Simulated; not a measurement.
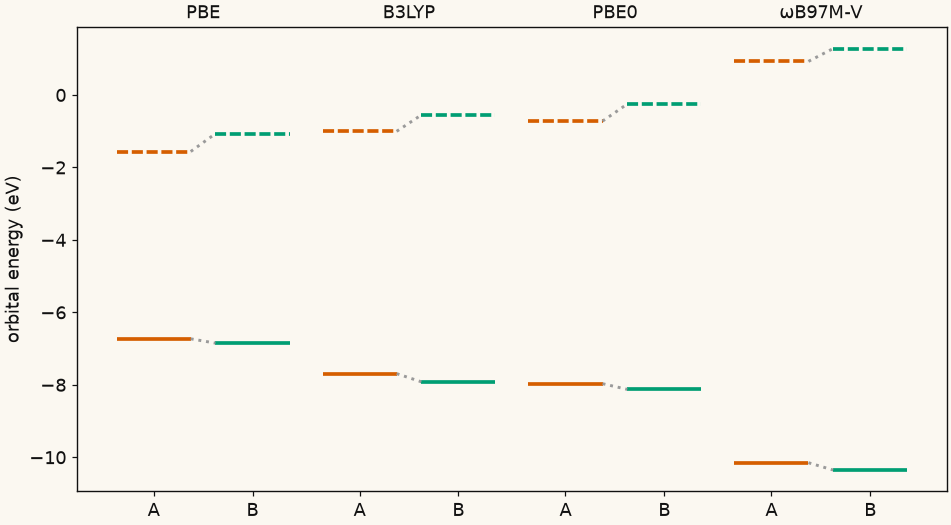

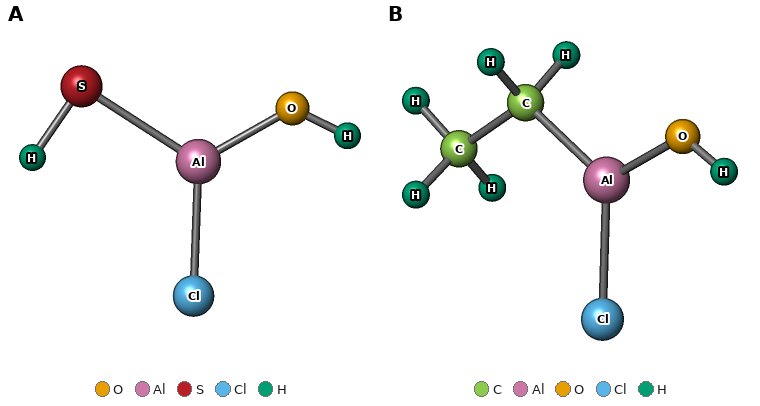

One change: A, AlH₂SOCl (SMILES [OH][Al]([SH])[Cl]), becomes B, C₂H₆AlClO (SMILES C[CH2][Al]([OH])[Cl]). SH on Al is replaced by C₂H₅. HOMO (solid) and LUMO (dashed) computed in def2-TZVPP at PBE0-D4/def2-TZVP geometries, both minima by their frequencies, gas phase. Empty levels above zero depend strongly on the basis.

What does the change do to HOMO and LUMO?

PBE: the HOMO falls by 0.12 eV, the LUMO rises by 0.49 eV, and the separation goes from 5.17 to 5.78 eV. B3LYP: the HOMO falls by 0.23 eV, the LUMO rises by 0.45 eV, and the separation goes from 6.69 to 7.37 eV. PBE0: the HOMO falls by 0.16 eV, the LUMO rises by 0.47 eV, and the separation goes from 7.25 to 7.88 eV. ωB97M-V: the HOMO falls by 0.20 eV, the LUMO rises by 0.35 eV, and the separation goes from 11.08 to 11.63 eV.

Do the functionals agree on the effect?

They agree on the direction for both levels; the HOMO shift lies between −0.23 and −0.12 eV and the LUMO shift between 0.35 and 0.49 eV, while the separations themselves differ by up to 5.9 eV between functionals.

Known limits of this run: one conformer of each flexible molecule.
